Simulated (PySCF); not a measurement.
## Run report: C₅H₁₁F, spin–spin coupling calculation

C₅H₁₁F (2-fluoro-2-methylbutane), computed with PBE0/pcSseg-0 indirect spin-spin coupling, non-relativistic, gas phase (PySCF 2.14.0).

The geometry comes from this level: GFN2-xTB. It belongs to a series of runs on one base structure; here: PBE0/pcSseg-0; damp 0.3. Figures and captions count atoms from 1; the log counts them from 0 in places.

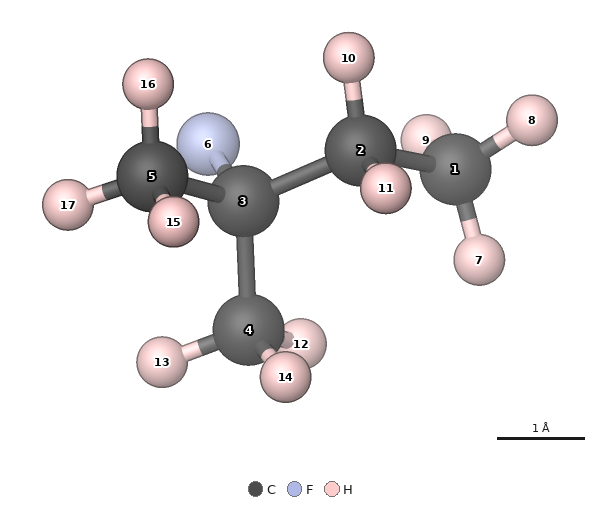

The input geometry (ball-and-stick view, seen at a tilt; atoms are numbered from 1 in the order of the input).

### Input
```
{"job": {"kind": "j", "xc": "PBE0", "basis": "pcSseg-0", "scf": {"damp": 0.3}}, "charge": 0, "multiplicity": 1}
C      1.919878    -0.737522     0.107101
C      0.833391     0.180150     0.657778
C     -0.362130     0.359045    -0.286071
C     -1.009844    -0.959427    -0.694297
C     -1.388907     1.315080     0.315296
F      0.118438     0.961516    -1.454641
H      1.578619    -1.768384     0.058979
H      2.796719    -0.699705     0.749275
H      2.210030    -0.415512    -0.890177
H      1.263239     1.168555     0.835033
H      0.463606    -0.203459     1.610028
H     -0.320123    -1.548583    -1.291711
H     -1.897137    -0.765393    -1.292218
H     -1.292861    -1.524604     0.188829
H     -1.827006     0.877954     1.207862
H     -0.915510     2.258761     0.575829
H     -2.177401     1.513557    -0.406805
```

The first line tells a small driver script what to run in PySCF; the rest is the geometry in Å.

Run as:
```bash
OMP_NUM_THREADS=1 python <driver script> task.json out
```

### Log
```
damping 0.30 in the first 6 cycles
final grid: 126736 points
cycle   1  E = -295.9415637154  dE =  3.498e-01  |g| = 5.185e-01  |ddm| = 3.626e+00
cycle   2  E = -295.9811593856  dE = -3.960e-02  |g| = 3.166e-01  |ddm| = 7.921e-01
cycle   3  E = -295.9917027669  dE = -1.054e-02  |g| = 1.926e-01  |ddm| = 4.048e-01
cycle   4  E = -295.9952582840  dE = -3.556e-03  |g| = 1.282e-01  |ddm| = 2.817e-01
cycle   5  E = -295.9966831803  dE = -1.425e-03  |g| = 8.617e-02  |ddm| = 1.875e-01
cycle   6  E = -295.9954977901  dE =  1.185e-03  |g| = 1.222e-01  |ddm| = 1.870e-01
cycle   7  E = -295.9932778477  dE =  2.220e-03  |g| = 1.705e-01  |ddm| = 2.606e-01
cycle   8  E = -295.9978610503  dE = -4.583e-03  |g| = 2.328e-03  |ddm| = 1.496e-01
cycle   9  E = -295.9978622916  dE = -1.241e-06  |g| = 5.465e-04  |ddm| = 2.477e-03
cycle  10  E = -295.9978623635  dE = -7.186e-08  |g| = 5.437e-05  |ddm| = 6.418e-04
cycle  11  E = -295.9978623640  dE = -5.532e-10  |g| = 2.078e-05  |ddm| = 1.086e-04
converged SCF energy = -295.9978623640

Indirect spin-spin couplings (Hz)
  i      j    bonds     total        FC       PSO       DSO        SD
  0 C    1 C    1     71.540    71.407    -0.078     0.211         -
  0 C    2 C    2     -4.701    -4.718    -0.028     0.045         -
  0 C    3 C    3      3.743     3.768    -0.044     0.019         -
  0 C    4 C    3      4.797     4.843     0.021    -0.067         -
  0 C    5 F    3      4.929     5.660    -0.783     0.047     0.005
  0 C    6 H    1    132.560   130.178     1.579     0.803         -
  0 C    7 H    1    135.753   133.410     1.595     0.747         -
  0 C    8 H    1    135.843   133.572     1.453     0.818         -
  0 C    9 H    2     -7.098    -7.163     0.167    -0.102         -
  0 C   10 H    2     -7.254    -7.283     0.159    -0.130         -
  0 C   11 H    4      0.562     0.357    -0.074     0.279         -
  0 C   12 H    4      0.409     0.567     0.148    -0.305         -
  0 C   15 H    4     -0.153    -0.039     0.111    -0.225         -
  0 C   16 H    4      1.789     1.975     0.148    -0.334         -
  1 C    2 C    1     78.964    79.477    -0.828     0.314         -
  1 C    3 C    2      1.437     1.537    -0.123     0.024         -
  1 C    4 C    2      2.748     2.891    -0.172     0.029         -
  1 C    5 F    2     53.847    54.291    -1.212     0.101     0.666
  1 C    6 H    2     -7.137    -7.205     0.152    -0.084         -
  1 C    7 H    2     -6.304    -6.370     0.167    -0.101         -
  1 C    8 H    2     -7.891    -8.006     0.167    -0.052         -
  1 C    9 H    1    136.636   134.164     1.378     1.095         -
  1 C   10 H    1    129.487   126.930     1.482     1.075         -
  1 C   11 H    3      1.623     1.610    -0.010     0.023         -
  1 C   12 H    3      6.981     7.213     0.176    -0.408         -
  1 C   13 H    3      1.304     1.224    -0.031     0.111         -
  1 C   14 H    3      0.738     0.702    -0.029     0.066         -
  1 C   15 H    3      3.251     3.179    -0.052     0.124         -
  1 C   16 H    3      7.464     7.710     0.161    -0.406         -
  2 C    3 C    1     80.851    81.412    -0.852     0.290         -
  2 C    4 C    1     80.987    81.519    -0.818     0.286         -
  2 C    5 F    1   -256.241  -315.354    33.634     1.198    24.281
  2 C    6 H    3      1.358     1.365    -0.097     0.089         -
  2 C    7 H    3      9.546     9.727     0.135    -0.316         -
  2 C    8 H    3      3.563     3.480    -0.066     0.148         -
  2 C    9 H    2     -9.042    -9.130    -0.084     0.172         -
  2 C   10 H    2     -3.511    -3.705     0.008     0.186         -
  2 C   11 H    2     -8.745    -8.817    -0.030     0.102         -
  2 C   12 H    2     -8.178    -8.156    -0.115     0.093         -
  2 C   13 H    2     -3.710    -3.844     0.009     0.125         -
  2 C   14 H    2     -3.788    -3.926     0.025     0.114         -
  2 C   15 H    2     -8.345    -8.348    -0.083     0.085         -
  2 C   16 H    2     -8.481    -8.496    -0.069     0.084         -
  3 C    4 C    2      2.259     2.411    -0.166     0.014         -
  3 C    5 F    2     56.379    58.090    -2.138     0.049     0.378
  3 C    6 H    4      0.316     0.141    -0.086     0.262         -
  3 C    9 H    3      5.482     5.720     0.196    -0.434         -
  3 C   10 H    3      0.671     0.612     0.030     0.028         -
  3 C   11 H    1    137.958   135.617     1.427     0.915         -
  3 C   12 H    1    137.875   135.529     1.461     0.886         -
  3 C   13 H    1    128.785   126.327     1.573     0.885         -
  3 C   14 H    3      0.886     0.863    -0.021     0.045         -
  3 C   15 H    3      7.705     7.971     0.177    -0.442         -
  3 C   16 H    3      2.937     2.912    -0.022     0.047         -
  4 C    5 F    2     57.010    58.648    -2.038     0.042     0.358
  4 C    6 H    4     -0.490    -0.359     0.125    -0.255         -
  4 C    7 H    4     -0.265    -0.134     0.150    -0.282         -
  4 C    8 H    4     -0.559    -0.406     0.122    -0.275         -
  4 C    9 H    3      2.935     2.871    -0.034     0.099         -
  4 C   10 H    3      1.099     1.035    -0.029     0.094         -
  4 C   11 H    3      7.496     7.759     0.174    -0.436         -
  4 C   12 H    3      3.970     3.912    -0.039     0.097         -
  4 C   13 H    3      0.360     0.371     0.000    -0.010         -
  4 C   14 H    1    128.944   126.531     1.553     0.860         -
  4 C   15 H    1    137.617   135.305     1.439     0.873         -
  4 C   16 H    1    138.069   135.754     1.443     0.872         -
  5 F    8 H    4      0.818     0.461    -0.809     1.279    -0.113
  5 F    9 H    3      8.283     6.501     1.959     0.313    -0.489
  5 F   10 H    3     29.357    30.772     0.672    -1.817    -0.271
  5 F   11 H    3     10.880     9.638     1.373     0.313    -0.443
  5 F   12 H    3      3.337     1.925     1.827    -0.046    -0.369
  5 F   13 H    3     38.254    39.658     0.714    -1.843    -0.275
  5 F   14 H    3     39.387    40.925     0.618    -1.862    -0.294
  5 F   15 H    3      6.046     4.678     1.700     0.057    -0.389
  5 F   16 H    3      8.303     7.014     1.569     0.156    -0.436
  6 H    7 H    2    -13.703   -12.422     1.030    -2.310         -
  6 H    8 H    2    -13.149   -11.974     0.962    -2.137         -
  6 H    9 H    3      7.393     8.940     1.043    -2.590         -
  6 H   10 H    3      3.249     3.385    -0.056    -0.079         -
  6 H   11 H    5      1.114    -0.210    -1.037     2.361         -
  6 H   12 H    5     -0.577    -0.046     0.413    -0.944         -
  6 H   13 H    5      0.509    -0.019    -0.474     1.002         -
  6 H   14 H    5     -0.323     0.019     0.282    -0.624         -
  6 H   15 H    5     -0.644     0.018     0.537    -1.198         -
  6 H   16 H    5     -0.720    -0.088     0.512    -1.145         -
  7 H    8 H    2    -13.948   -12.690     1.017    -2.275         -
  7 H    9 H    3      3.146     3.231    -0.082    -0.002         -
  7 H   10 H    3      1.363     1.739     0.131    -0.507         -
  7 H   11 H    5     -0.545     0.004     0.412    -0.961         -
  7 H   12 H    5     -0.948    -0.089     0.653    -1.512         -
  7 H   13 H    5     -0.525     0.006     0.384    -0.915         -
  7 H   14 H    5     -0.464     0.010     0.418    -0.892         -
  7 H   15 H    5     -0.396     0.011     0.361    -0.768         -
  7 H   16 H    5     -0.424     0.311     0.585    -1.320         -
  8 H    9 H    3      1.570     1.830     0.086    -0.346         -
  8 H   10 H    3      7.608     9.159     1.055    -2.606         -
  8 H   11 H    5      0.652     0.003    -0.555     1.203         -
  8 H   12 H    5     -0.598    -0.006     0.392    -0.984         -
  8 H   13 H    5     -0.518     0.051     0.381    -0.950         -
  8 H   14 H    5     -0.661     0.026     0.545    -1.232         -
  8 H   15 H    5     -0.430     0.030     0.311    -0.771         -
  8 H   16 H    5     -0.754    -0.072     0.463    -1.145         -
  9 H   10 H    2    -13.497   -12.721     0.860    -1.636         -
  9 H   11 H    4     -1.241    -0.334     0.678    -1.586         -
  9 H   13 H    4     -0.652     0.185     0.679    -1.515         -
  9 H   14 H    4     -0.443    -0.158     0.166    -0.451         -
  9 H   15 H    4      0.787    -0.194    -0.821     1.801         -
  9 H   16 H    4     -0.961    -0.156     0.597    -1.403         -
 10 H   11 H    4     -0.533    -0.073     0.297    -0.757         -
 10 H   12 H    4     -0.891    -0.111     0.610    -1.390         -
 10 H   13 H    4      0.835     0.112    -0.665     1.389         -
 10 H   14 H    4      0.992     0.234    -0.703     1.461         -
 10 H   15 H    4     -0.304    -0.177     0.032    -0.159         -
 10 H   16 H    4     -0.632     0.212     0.645    -1.489         -
 11 H   12 H    2    -13.529   -12.494     0.934    -1.969         -
 11 H   13 H    2    -13.616   -12.497     0.947    -2.066         -
 11 H   14 H    4     -0.610     0.297     0.668    -1.575         -
 11 H   15 H    4      1.174     2.252     0.809    -1.887         -
 11 H   16 H    4     -0.981    -0.164     0.575    -1.393         -
 12 H   13 H    2    -13.477   -12.328     0.984    -2.133         -
 12 H   14 H    4     -0.364    -0.188     0.022    -0.198         -
 12 H   15 H    4     -0.823     0.062     0.639    -1.523         -
 12 H   16 H    4      0.678    -0.207    -0.755     1.639         -
 13 H   14 H    4      0.861     0.292    -0.568     1.137         -
 13 H   15 H    4     -0.904    -0.031     0.646    -1.519         -
 13 H   16 H    4     -0.570    -0.131     0.249    -0.687         -
 14 H   15 H    2    -13.518   -12.354     1.004    -2.167         -
 14 H   16 H    2    -13.612   -12.448     1.004    -2.168         -
 15 H   16 H    2    -13.347   -12.253     0.974    -2.069         -
```

### Results in brief

| quantity | value |
| --- | --- |
| outcome | converged |
| total energy | −295.997862 hartree |
| HOMO | −8.80 eV |
| LUMO | 1.97 eV |
| dipole moment | 1.93 D |
| hardware | 1 CPU thread, shared host |
| wall time | 28 s |
| peak memory | 0.79 GiB |

### Remarks

Settings noted for this run: PBE0/pcSseg-0; damp 0.3.
